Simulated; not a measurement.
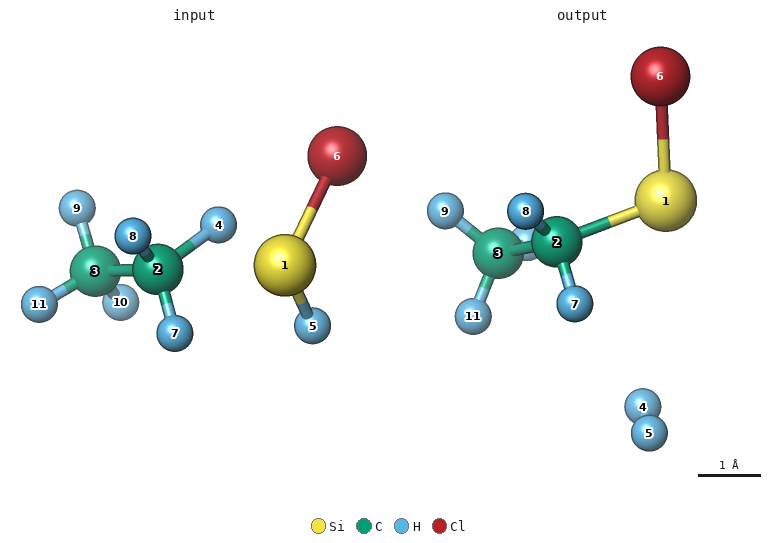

The structure of C2H7ClSi (coarse preliminary run) before (left) and after (right) a saddle-point search, at one scale.

The picture is a ball-and-stick view, seen at a tilt.

The reaction that was planned forms C2–H4 and breaks Si1–C2, Si1–H4 (atoms numbered from 1 in input order).

Level of theory: RKS PBE0-D4/def2-SVP.

Q: Summarise the run.

A: The relaxation stopped without meeting its thresholds, so the last structure isn't shown to be converged. The search stopped after 70 steps with a largest force component of 0.24 eV/Å and a curvature of 0.07 eV/Å² along the mode that it followed. The largest move after the best rigid fit is that of H4, 3.04 Å. By element the largest moves are H 3.04 Å, Cl 1.81 Å, Si 1.40 Å, C 0.50 Å. Some distances before and after: Si1–H5 1.540 → 3.791 Å, C2–H4 1.381 → 3.268 Å, Si1–H4 1.875 → 3.493 Å, H4–H5 2.255 → 0.765 Å. New bonds form: H4–H5 (2.25 → 0.76 Å). Bonds break: Si1–H5 (1.54 → 3.79 Å). Bond angles that change, for instance: H7–C2–H8 111.8° → 105.9°, C2–C3–H10 111.5° → 114.5°. Among other motions, groups turn about C2–C3 by about 40°. The run took roughly 13 core-minutes on a shared host.
